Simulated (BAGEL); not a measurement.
# doublet [C2H2F2]+: levels of theory compared

Aim: a comparison of 5 runs (UHF/3-21G, ROHF/6-31G*, UHF/6-31G*, ROHF/aug-cc-pVDZ, UHF/aug-cc-pVDZ) of doublet [C2H2F2]+. 

Program for the calculation: BAGEL 1.2.2.

**1. The molecule**

[C2H2F2]+: 6 atoms, total charge +1, spin state doublet. As SMILES of the parent species, `C=C(F)F`. Geometry: relaxed at PBE0-D4/def2-TZVP. That shape belongs to the parent species and isn't relaxed for this state.

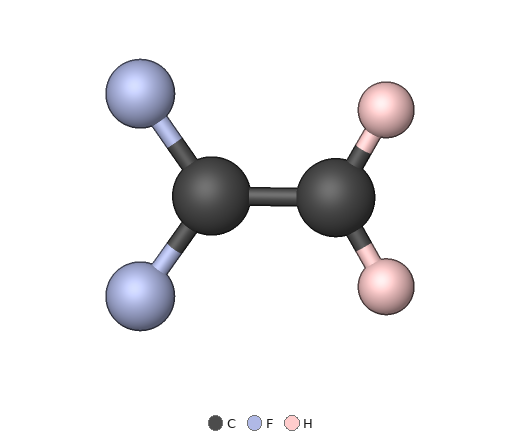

Viewed from a chosen angle; carbon dark grey, fluorine light blue, hydrogen pink.

**2. A single-point energy at UHF/3-21G (density fitting with qzvpp-jkfit) (run 1)**

File input.json:

```json
{ "bagel" : [

{
  "title" : "molecule",
  "basis" : "3-21g",
  "df_basis" : "qzvpp-jkfit",
  "angstrom" : true,
  "geometry" : [
    { "atom" : "C", "xyz" : [      -0.115900,       0.471000,      -0.544400 ] },
    { "atom" : "C", "xyz" : [       0.105000,      -0.394600,       0.420100 ] },
    { "atom" : "F", "xyz" : [      -0.454900,      -0.363600,       1.607600 ] },
    { "atom" : "F", "xyz" : [       0.919200,      -1.422100,       0.343000 ] },
    { "atom" : "H", "xyz" : [       0.394200,       0.360600,      -1.488400 ] },
    { "atom" : "H", "xyz" : [      -0.805600,       1.284800,      -0.384200 ] }
  ]
},

{ "title" : "uhf", "charge" : 1, "nopen" : 1 },

{ "title" : "print", "file" : "orbitals.molden", "orbitals" : true }

]}
```

Started as:

```bash
$ BAGEL_NUM_THREADS=1 BAGEL input.json > input.out
```

Standard output:

```text
* using 1 threads per process

  ===============================================================
  ===============================================================

  *** Geometry ***

  { "atom" : "C", "xyz" : [     -0.219019,      0.890061,     -1.028767 ] },
  { "atom" : "C", "xyz" : [      0.198421,     -0.745686,      0.793874 ] },
  { "atom" : "F", "xyz" : [     -0.859636,     -0.687104,      3.037924 ] },
  { "atom" : "F", "xyz" : [      1.737036,     -2.687380,      0.648176 ] },
  { "atom" : "H", "xyz" : [      0.744930,      0.681435,     -2.812668 ] },
  { "atom" : "H", "xyz" : [     -1.522363,      2.427920,     -0.726033 ] },

  Number of auxiliary basis functions:      340

  Since a DF basis is specified, we compute 2- and 3-index integrals:
    o Being stored without compression. Storage requirement is 0.004 GB

  Number of basis functions:       40
  Number of electrons      :       32

    * METHOD: MOLECULE                             0.08

  *** Open-shell HF ***

  === Nuclear Repulsion ===
   118.2531916271

      * DIIS with orbital gradients will be used.

  === UHF iteration (3-21g) ===
      0       -273.72011437          0.06937718           0.02
      1       -273.83511196          0.04589666           0.02
      2       -273.86785818          0.02976577           0.02
[... 13 lines of this table left out ...]
     16       -273.88950969          0.00000001           0.02
    * SCF iteration converged.

    * S^2 (UHF) is 0.7546

    * Permanent dipole moment:
           (    0.327117,    -1.281706,     1.428188) a.u.

    * METHOD: UHF                                  0.43

    * METHOD: PRINT                                0.00

  ===============================================================
```

Run time: 0.64 s. Hardware: 1 thread of Arm Neoverse V1, shared host.

**3. The energy at ROHF/6-31G(d) (density fitting with qzvpp-jkfit, spherical functions) (run 2)**

File calc.json:

```json
{ "bagel" : [

{
  "title" : "molecule",
  "basis" : "6-31gs.json",
  "df_basis" : "qzvpp-jkfit",
  "angstrom" : "true",
  "geometry" : [
    { "atom" : "C", "xyz" : [      -0.115900,       0.471000,      -0.544400 ] },
    { "atom" : "C", "xyz" : [       0.105000,      -0.394600,       0.420100 ] },
    { "atom" : "F", "xyz" : [      -0.454900,      -0.363600,       1.607600 ] },
    { "atom" : "F", "xyz" : [       0.919200,      -1.422100,       0.343000 ] },
    { "atom" : "H", "xyz" : [       0.394200,       0.360600,      -1.488400 ] },
    { "atom" : "H", "xyz" : [      -0.805600,       1.284800,      -0.384200 ] }
  ]
},

{
  "title" : "rohf",
  "charge" : 1,
  "nopen" : 1
},

{
  "title" : "print",
  "file" : "orbitals.molden",
  "orbitals" : "true"
}

]}
```

The basis set 6-31G* is read from a file made from the Basis Set Exchange's data (not shown).

Started as:

```bash
$ BAGEL_NUM_THREADS=1 BAGEL calc.json > calc.out
```

Standard output:

```text
* using 1 threads per process

  ===============================================================
  ===============================================================

  *** Geometry ***

  { "atom" : "C", "xyz" : [     -0.219019,      0.890061,     -1.028767 ] },
  { "atom" : "C", "xyz" : [      0.198421,     -0.745686,      0.793874 ] },
  { "atom" : "F", "xyz" : [     -0.859636,     -0.687104,      3.037924 ] },
  { "atom" : "F", "xyz" : [      1.737036,     -2.687380,      0.648176 ] },
  { "atom" : "H", "xyz" : [      0.744930,      0.681435,     -2.812668 ] },
  { "atom" : "H", "xyz" : [     -1.522363,      2.427920,     -0.726033 ] },

  Number of auxiliary basis functions:      340

  Since a DF basis is specified, we compute 2- and 3-index integrals:
    o Being stored without compression. Storage requirement is 0.010 GB

  Number of basis functions:       60
  Number of electrons      :       32

    * METHOD: MOLECULE                             0.10

  *** Open-shell HF ***

  === Nuclear Repulsion ===
   118.2531916271

      * DIIS with orbital gradients will be used.

  === ROHF iteration (6-31gs.json) ===
      0       -275.19504618          0.05818214           0.04
      1       -275.31452740          0.03970953           0.04
      2       -275.35843723          0.02597075           0.04
[... 12 lines of this table left out ...]
     15       -275.39338426          0.00000000           0.04
    * SCF iteration converged.

    * S^2 (ROHF) is 0.7500

    * Permanent dipole moment:
           (    0.309078,    -1.211030,     1.349430) a.u.

    * METHOD: ROHF                                 0.65

    * METHOD: PRINT                                0.01

  ===============================================================
```

It took 0.89 s on 1 thread of Arm Neoverse V1, shared host.

Run 3 isn't shown in full; the table further down has it.

**4. A single-point energy at ROHF/aug-cc-pVDZ (density fitting with qzvpp-jkfit) (run 4)**

File calc.json:

```json
{ "bagel": [

{
  "title": "molecule",
  "basis": "aug-cc-pvdz.json",
  "df_basis": "qzvpp-jkfit",
  "angstrom": true,
  "geometry": [
    { "atom": "C", "xyz": [   -0.115900,    0.471000,   -0.544400 ] },
    { "atom": "C", "xyz": [    0.105000,   -0.394600,    0.420100 ] },
    { "atom": "F", "xyz": [   -0.454900,   -0.363600,    1.607600 ] },
    { "atom": "F", "xyz": [    0.919200,   -1.422100,    0.343000 ] },
    { "atom": "H", "xyz": [    0.394200,    0.360600,   -1.488400 ] },
    { "atom": "H", "xyz": [   -0.805600,    1.284800,   -0.384200 ] }
  ]
},
{ "title": "rohf", "charge": 1, "nopen": 1 },
{ "title": "print", "file": "orbitals.molden", "orbitals": true }

]}
```

The basis set aug-cc-pVDZ is read from a file made from the Basis Set Exchange's data (not shown).

Started as:

```bash
$ BAGEL_NUM_THREADS=1 BAGEL calc.json > calc.out
```

Standard output:

```text
* using 1 threads per process

  ===============================================================
  ===============================================================

  *** Geometry ***

  { "atom" : "C", "xyz" : [     -0.219019,      0.890061,     -1.028767 ] },
  { "atom" : "C", "xyz" : [      0.198421,     -0.745686,      0.793874 ] },
  { "atom" : "F", "xyz" : [     -0.859636,     -0.687104,      3.037924 ] },
  { "atom" : "F", "xyz" : [      1.737036,     -2.687380,      0.648176 ] },
  { "atom" : "H", "xyz" : [      0.744930,      0.681435,     -2.812668 ] },
  { "atom" : "H", "xyz" : [     -1.522363,      2.427920,     -0.726033 ] },

  Number of auxiliary basis functions:      340

  Since a DF basis is specified, we compute 2- and 3-index integrals:
    o Being stored without compression. Storage requirement is 0.033 GB

  Number of basis functions:      110
  Number of electrons      :       32

    * METHOD: MOLECULE                             0.15

  *** Open-shell HF ***

  === Nuclear Repulsion ===
   118.2531916271

      * DIIS with orbital gradients will be used.

  === ROHF iteration (aug-cc-pvdz.json) ===
      0       -275.20784077          0.03204639           0.08
      1       -275.34221467          0.02383074           0.08
      2       -275.38937895          0.01492216           0.08
[... 11 lines of this table left out ...]
     14       -275.42833785          0.00000000           0.08
    * SCF iteration converged.

    * S^2 (ROHF) is 0.7500

    * Permanent dipole moment:
           (    0.314958,    -1.234081,     1.375110) a.u.

    * METHOD: ROHF                                 1.36

    * METHOD: PRINT                                0.03

  ===============================================================
```

It took 1.7 s on 1 thread of Arm Neoverse V1, shared host; peak memory 0.1 GiB.

**5. A single-point energy at UHF/aug-cc-pVDZ (density fitting with qzvpp-jkfit) (run 5)**

File hf.json:

```json
{ "bagel": [

{
  "title": "molecule",
  "basis": "aug-cc-pvdz.json",
  "df_basis": "qzvpp-jkfit",
  "angstrom": true,
  "geometry": [
    { "atom": "C", "xyz": [   -0.115900,    0.471000,   -0.544400 ] },
    { "atom": "C", "xyz": [    0.105000,   -0.394600,    0.420100 ] },
    { "atom": "F", "xyz": [   -0.454900,   -0.363600,    1.607600 ] },
    { "atom": "F", "xyz": [    0.919200,   -1.422100,    0.343000 ] },
    { "atom": "H", "xyz": [    0.394200,    0.360600,   -1.488400 ] },
    { "atom": "H", "xyz": [   -0.805600,    1.284800,   -0.384200 ] }
  ]
},
{ "title": "uhf", "charge": 1, "nopen": 1 },
{ "title": "print", "file": "orbitals.molden", "orbitals": true }

]}
```

The basis set aug-cc-pVDZ is read from a file made from the Basis Set Exchange's data (not shown).

Started as:

```bash
$ BAGEL_NUM_THREADS=1 BAGEL hf.json > hf.out
```

Standard output:

```text
* using 1 threads per process

  ===============================================================
  ===============================================================

  *** Geometry ***

  { "atom" : "C", "xyz" : [     -0.219019,      0.890061,     -1.028767 ] },
  { "atom" : "C", "xyz" : [      0.198421,     -0.745686,      0.793874 ] },
  { "atom" : "F", "xyz" : [     -0.859636,     -0.687104,      3.037924 ] },
  { "atom" : "F", "xyz" : [      1.737036,     -2.687380,      0.648176 ] },
  { "atom" : "H", "xyz" : [      0.744930,      0.681435,     -2.812668 ] },
  { "atom" : "H", "xyz" : [     -1.522363,      2.427920,     -0.726033 ] },

  Number of auxiliary basis functions:      340

  Since a DF basis is specified, we compute 2- and 3-index integrals:
    o Being stored without compression. Storage requirement is 0.033 GB

  Number of basis functions:      110
  Number of electrons      :       32

    * METHOD: MOLECULE                             0.15

  *** Open-shell HF ***

  === Nuclear Repulsion ===
   118.2531916271

      * DIIS with orbital gradients will be used.

  === UHF iteration (aug-cc-pvdz.json) ===
      0       -275.20784077          0.03204639           0.07
      1       -275.34504776          0.02377458           0.08
      2       -275.39259018          0.01483970           0.08
[... 13 lines of this table left out ...]
     16       -275.43105301          0.00000000           0.08
    * SCF iteration converged.

    * S^2 (UHF) is 0.7557

    * Permanent dipole moment:
           (    0.313152,    -1.227006,     1.367227) a.u.

    * METHOD: UHF                                  1.44

    * METHOD: PRINT                                0.03

  ===============================================================
```

It took 1.8 s on 1 thread of Arm Neoverse V1, shared host; peak memory 0.1 GiB.

**6. All runs side by side**

```tsv
run	level	energy (Eh)	⟨S²⟩	wall time
1	UHF/3-21G (density fitting with qzvpp-jkfit)	-273.889510	0.755	0.64 s
2	ROHF/6-31G* (density fitting with qzvpp-jkfit, spherical functions)	-275.393384	0.750	0.89 s
3	UHF/6-31G* (density fitting with qzvpp-jkfit, spherical functions)	-275.395888	0.755	0.93 s
4	ROHF/aug-cc-pVDZ (density fitting with qzvpp-jkfit)	-275.428338	0.750	1.7 s
5	UHF/aug-cc-pVDZ (density fitting with qzvpp-jkfit)	-275.431053	0.756	1.8 s
```

**7. Results**

| quantity | value |
| --- | --- |
| run 5: total energy | -275.43105 Eh |
| run 5: ⟨S²⟩ | 0.756 |

Over the runs the total energy spans 41.948 eV. All runs together took 5.9 s, the longest 1.8 s.
